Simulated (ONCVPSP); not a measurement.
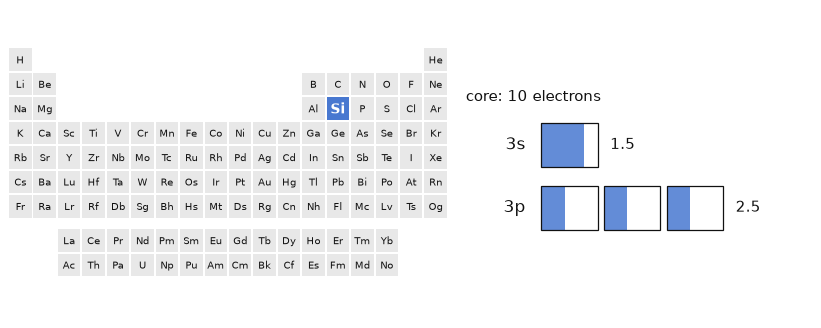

Left, the place of silicon in the periodic table; right, the valence shells of the reference configuration: a box for each of the 2l + 1 orbitals, shaded by the share of the shell that is filled, with the electron count at the right.

**Si: pseudopotential generation**

System: silicon (Si, Z = 14), core [Ne], reference valence 3s1.5 3p2.5, valence charge 4.
Method: ONCV potential, PBEsol, scalar-relativistic, made with ONCVPSP 4.0.1.

### Input file
```
# ATOM AND REFERENCE CONFIGURATION
# atsym  z   nc   nv     iexc    psfile
  Si 14.00    3    2  -116133      upf
#
#   n    l    f
    1    0    2.00
    2    0    2.00
    2    1    6.00
    3    0    1.50
    3    1    2.50
#
# PSEUDOPOTENTIAL AND OPTIMIZATION
# lmax
    2
#
#   l,   rc,      ep,       ncon, nbas, qcut
    0    1.90    0.00    4    7    2.80
    1    1.60    0.00    5   10    4.30
    2    1.90    0.31    5    8    5.10
#
# LOCAL POTENTIAL
# lloc, lpopt,  rc(5),   dvloc0
    4    5    1.30    0.00
#
# VANDERBILT-KLEINMAN-BYLANDER PROJECTORs
# l, nproj, debl
    0    2    3.30
    1    2    3.90
    2    2    4.00
#
# MODEL CORE CHARGE
# icmod, fcfact, rcfact
    2    0.70    1.15
#
# LOG DERIVATIVE ANALYSIS
# epsh1, epsh2, depsh
   -2.00    5.00    0.02
#
# OUTPUT GRID
# rlmax, drl
    6.00    0.01
#
# TEST CONFIGURATIONS
# ncnf
    4
# nvcnf
#   n    l    f
    2
    3    0    2.00
    3    1    2.00
#
    2
    3    0    2.00
    3    1    1.00
#
    2
    3    0    2.00
    3    1    0.00
#
    2
    3    0    1.00
    3    1    3.00
#
```

Hardware: 1 CPU thread, shared host.

Run as:
```bash
oncvpsp.x < Si.dat > Si.out
```

### The program's output (extracts)
```
ONCVPSP  (Optimized Norm-Conservinng Vanderbilt PSeudopotential)
scalar-relativistic version 4.0.1

#   n    l    f        energy (Ha)
    1    0    2.00    -6.5531409E+01
    2    0    2.00    -5.1438631E+00
    2    1    6.00    -3.5375781E+00
    3    0    1.50    -4.0991811E-01
    3    1    2.50    -1.6022643E-01

Reference configufation results
  iterations    22
  all-electron total energy (Ha)   -2.89174498D+02

Begin loop to  construct optimized pseudo wave functions
and semi-local pseudopoentials for all angular momenta

   Wellstate for l =  0  n =  5
     eigenvalue =   2.8901
     asymptotic potential =   3.3901
     half-point radius =  3.2637

Calculating optimized projector #   1

 for l=   0

    Fraction of norm inside rc  0.434494
    Optimizing pswf for qcut=   2.81 a_B^-1,  ecut=   3.94 Ha
    Residual kinetic energy error=  1.22D-02 Ha

    Energy error per electron        Cutoff
         Ha          eV             Ha
         0.01000     0.27211        4.23
         0.00100     0.02721       24.68
         0.00010     0.00272       32.52
         0.00001     0.00027       39.42

Calculating optimized projector #   2

 for l=   0

    Fraction of norm inside rc  0.136929
    Optimizing pswf for qcut=   2.81 a_B^-1,  ecut=   3.94 Ha
    Residual kinetic energy error=  1.74D-01 Ha

    Energy error per electron        Cutoff
         Ha          eV             Ha
         0.01000     0.27211       13.60
         0.00100     0.02721       35.25
         0.00010     0.00272       43.42
         0.00001     0.00027       48.81

   Wellstate for l =  1  n =  5
     eigenvalue =   3.7398
     asymptotic potential =   4.2398
     half-point radius =  2.9691

Calculating optimized projector #   1

 for l=   1

    Fraction of norm inside rc  0.146150
    Optimizing pswf for qcut=   4.30 a_B^-1,  ecut=   9.26 Ha
    Residual kinetic energy error=  4.33D-04 Ha

    Energy error per electron        Cutoff
         Ha          eV             Ha
         0.01000     0.27211        2.11
         0.00100     0.02721        3.58
         0.00010     0.00272       91.79
         0.00001     0.00027      129.45

Calculating optimized projector #   2

 for l=   1

    Fraction of norm inside rc  0.124446
    Optimizing pswf for qcut=   4.30 a_B^-1,  ecut=   9.26 Ha
    Residual kinetic energy error=  3.39D-02 Ha

    Energy error per electron        Cutoff
         Ha          eV             Ha
         0.01000     0.27211       44.87
         0.00100     0.02721      153.25
         0.00010     0.00272      170.89
         0.00001     0.00027      192.06

   Wellstate for l =  2  n =  3
     eigenvalue =   0.3100
     asymptotic potential =   0.8100
     half-point radius =  3.7747

   Wellstate for l =  2  n =  6
     eigenvalue =   4.3100
     asymptotic potential =   4.8100
     half-point radius =  3.7426

Calculating optimized projector #   1

 for l=   2

    Fraction of norm inside rc  0.257268
    Optimizing pswf for qcut=   5.11 a_B^-1,  ecut=  13.05 Ha
    Residual kinetic energy error=  1.25D-03 Ha

    Energy error per electron        Cutoff
         Ha          eV             Ha
         0.01000     0.27211        8.40
         0.00100     0.02721       13.80
         0.00010     0.00272       48.71
         0.00001     0.00027       60.19

Calculating optimized projector #   2

 for l=   2

    Fraction of norm inside rc  0.150909
    Optimizing pswf for qcut=   5.11 a_B^-1,  ecut=  13.05 Ha
    Residual kinetic energy error=  7.36D-02 Ha

    Energy error per electron        Cutoff
         Ha          eV             Ha
         0.01000     0.27211       19.50
         0.00100     0.02721       63.36
         0.00010     0.00272       77.44
         0.00001     0.00027       85.61

Construct Vanderbilt / Kleinmman-Bylander projectors

B matrix Hermiticity error, ll=   0
   1   2   -1.4856E-04

  Orthonormal projector coefficients  8.3174E+00  1.5683E+00

B matrix Hermiticity error, ll=   1
   1   2   -1.4175E-04

  Orthonormal projector coefficients  1.1453E+01  2.0813E+00

B matrix Hermiticity error, ll=   2
   1   2    2.2047E-05

  Orthonormal projector coefficients -5.6068E+00 -3.8270E+00

Model core correction analysis
  based on d2Exc/dn_idn_j

d2excae - all-electron derivatives

   -3.772793D-02   -2.898431D-02
   -2.898685D-02   -2.749469D-02

d2excps - pseudofunction derivatives with no core correction

   -4.080766D-02   -3.052000D-02
   -3.052393D-02   -2.838926D-02

rms 2nd derivative error    1.936879E-03

amplitude prefactor, scale prefactor
   23.1262    1.0573

d2excps - pseudofunction derivatives with core correction

   -3.782080D-02   -2.941559D-02
   -2.941906D-02   -2.788553D-02

rms 2nd derivative error    3.654415E-04

Pseudoatom total energy   -3.634362

Diagnostic tests using Vanderbilt-Kleinman-Bylander pseudopotentials
  1 or more projectors used as specified by nproj input data

   l    rcore       rmatch      e in        delta e   norm test  slope test

   0   1.9105873   1.9685968  -0.4099181  -0.0000019   1.0000169   1.0000331
   0   1.9105873   1.9685968   2.8900819   0.0000405   1.0002336   1.0002336

   1   1.6062955   1.6550661  -0.1602264   0.0000021   1.0000193   1.0000137
   1   1.6062955   1.6550661   3.7397736   0.0000091   1.0002270   1.0002270

   2   1.9105873   1.9685968   0.3100000   0.0000050   1.0000085   1.0000085
   2   1.9105873   1.9685968   4.3100000   0.0000794   1.0000762   1.0000762

 Testing for bound ghosts
   n   l    E NL Schr. Eq   E Basis Diag.   E Cutoff

   1   0       -0.409920       -0.407139     51.20

   2   1       -0.160224       -0.119456    192.77

 Testing for highly-localized positive-energy ghosts
       l    <radius>/rc     E Basis Diag.   E Cutoff

       0        0.521472        4.502694     51.20  WARNING - GHOST(+)

Test configuration 0

   n   l     f        eae           eps        diff
   1   0  2.0000  -65.53140915
   2   0  2.0000   -5.14386313
   2   1  6.0000   -3.53757814
   3   0  1.5000   -0.40991811   -0.40992004   -1.93D-06
   3   1  2.5000   -0.16022643   -0.16022429    2.15D-06

    Total energies and differences
      AE_ref= -2.89174498D+02  AE_tst= -2.89174498D+02  dif=  0.00D+00
      PS_ref= -3.63436231D+00  PS_tst= -3.63436231D+00  dif=  8.88D-16
      PSP excitation error= -8.88D-16

Test configuration 1

   n   l     f        eae           eps        diff
   1   0  2.0000  -65.49952994
   2   0  2.0000   -5.11285586
   2   1  6.0000   -3.50679635
   3   0  2.0000   -0.39574212   -0.39555756    1.85D-04
   3   1  2.0000   -0.14909905   -0.14914206   -4.30D-05

    Total energies and differences
      AE_ref= -2.89174498D+02  AE_tst= -2.89298588D+02  dif= -1.24D-01
      PS_ref= -3.63436231D+00  PS_tst= -3.75839846D+00  dif= -1.24D-01
      PSP excitation error= -5.40D-05

Test configuration 2

   n   l     f        eae           eps        diff
   1   0  2.0000  -65.85509005
   2   0  2.0000   -5.46168358
   2   1  6.0000   -3.85617563
   3   0  2.0000   -0.69776342   -0.69725594    5.07D-04
   3   1  1.0000   -0.42727566   -0.42709373    1.82D-04

    Total energies and differences
      AE_ref= -2.89174498D+02  AE_tst= -2.89015148D+02  dif=  1.59D-01
      PS_ref= -3.63436231D+00  PS_tst= -3.47497656D+00  dif=  1.59D-01
      PSP excitation error= -3.55D-05

Test configuration 3

   n   l     f        eae           eps        diff
   1   0  2.0000  -66.30401442
   2   0  2.0000   -5.89530211
   2   1  6.0000   -4.29091652
   3   0  2.0000   -1.04697095   -1.04555974    1.41D-03

    Total energies and differences
      AE_ref= -2.89174498D+02  AE_tst= -2.88428498D+02  dif=  7.46D-01
      PS_ref= -3.63436231D+00  PS_tst= -2.88886409D+00  dif=  7.45D-01
      PSP excitation error=  5.02D-04

Test configuration 4

   n   l     f        eae           eps        diff
   1   0  2.0000  -65.56205181
   2   0  2.0000   -5.17372984
   2   1  6.0000   -3.56720371
   3   0  1.0000   -0.42323957   -0.42347256   -2.33D-04
   3   1  3.0000   -0.17070856   -0.17068090    2.77D-05

    Total energies and differences
      AE_ref= -2.89174498D+02  AE_tst= -2.89048937D+02  dif=  1.26D-01
      PS_ref= -3.63436231D+00  PS_tst= -3.50873338D+00  dif=  1.26D-01
      PSP excitation error= -6.79D-05
```

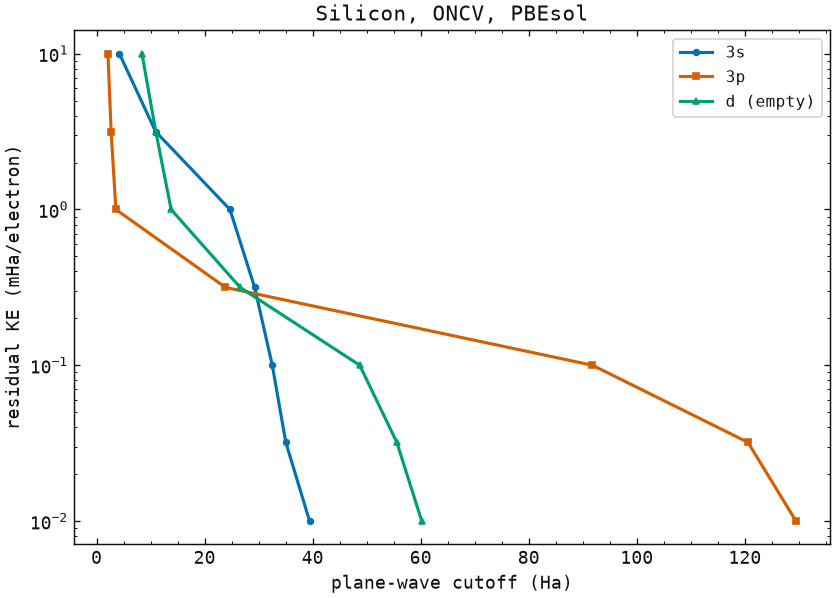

Residual kinetic energy of the pseudo-waves (the first of each channel, and further valence shells) beyond the plane-wave cutoff, as the generator prints it.

- Cutoffs for the occupied states: 25 Ha for 1 mHa and 92 Ha for 0.1 mHa per electron. The first is set by 3s.
- Cutoffs for 1 mHa per electron: 3s: 25 Ha; d (empty): 14 Ha; 3p: 3.6 Ha.
- Hardest wave at 1 mHa per electron: 3s, with rc = 1.90 bohr and qcut = 2.8 1/bohr. The optimisation minimises, but can't always remove, the kinetic energy above qcut²/2 = 3.9 Ha, and a larger rc would as a rule soften the wave at some cost in transferability.

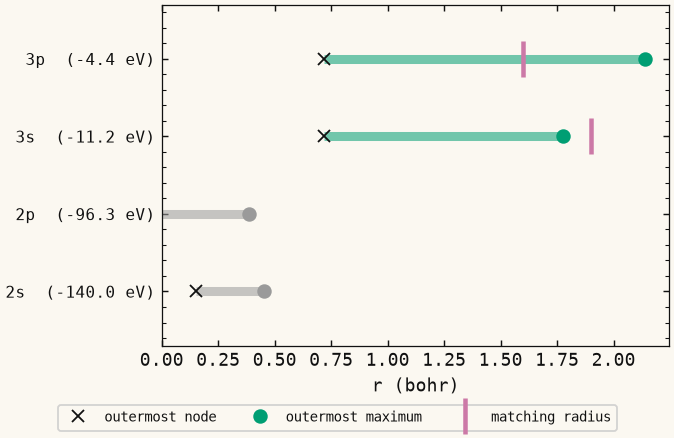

Outer shells of the all-electron reference atom: each bar runs from the outermost node (or the nucleus) to the outermost maximum of u(r); the tick is the radius chosen for the pseudo-wave. Shells without a tick have no pseudo-wave of their own. Levels, nodes and maxima are from ld1.x, scalar-relativistic.

- Radii against the shells: 3s: 1.90 bohr, outside the maximum; 3p: 1.60 bohr, between node and maximum.

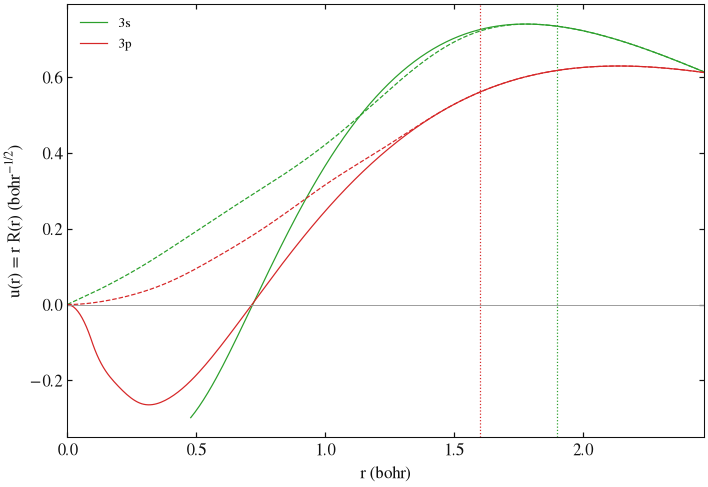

All-electron valence functions (solid) with their pseudo partners (dashed). Dotted lines mark the matching radii. The innermost oscillations of some all-electron curves aren't drawn. Pseudo-waves: 3s has no node; 3p has no node.

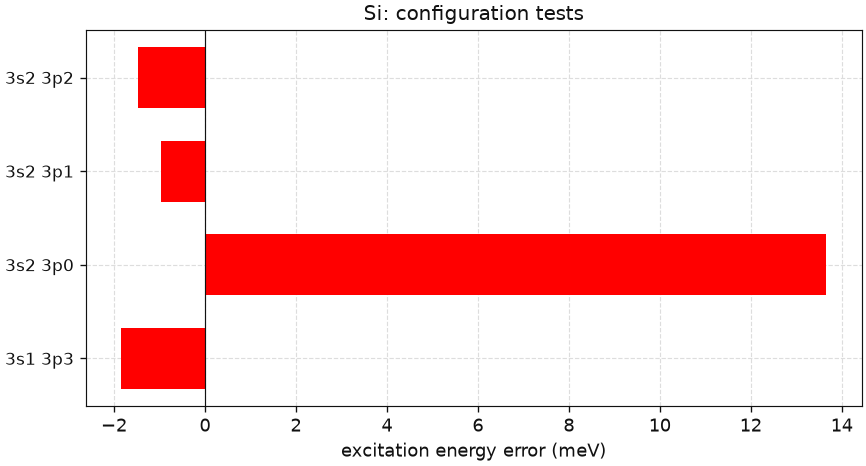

Errors, all-electron minus pseudo, of the energies of valence configurations relative to the unpolarised reference 3s1.5 3p2.5.

- Worst configuration: 3s2 3p0 (charge +2): the error is +14 meV on an all-electron energy of +20.30 eV relative to the reference, or 0.067 %.
- Configurations within 10 meV and within 50 meV: 3 and 4 of 4.
- Errors in meV: 3s2 3p2: -1.5; 3s2 3p1: -1.0; 3s2 3p0: +14; 3s1 3p3: -1.8.

### Summary

- outcome: generated
- cutoffs needed: 25 Ha and 92 Ha (the cutoffs at which the residual kinetic energy of the hardest occupied pseudo-wave falls to 1 and 0.1 mHa per electron)
- ghost test: no bound ghost flagged; GHOST(+) flagged for s at 122.5 eV
- largest excitation error: +14 meV (all-electron minus pseudo) for 3s2 3p0, out of 4 test configurations
- rms error of d²Exc/dni dnj: 1.94 mHa without and 0.37 mHa with the model core
- range over which the phases arctan(r R′/R) at the test radius agree within 0.05 rad (a looser test near the poles than one of phase shifts): s: up to about 3.6 Ha; p: over the whole range computed; d: over the whole range computed; f: not judged, local potential alone
- wall time: 4.4 s
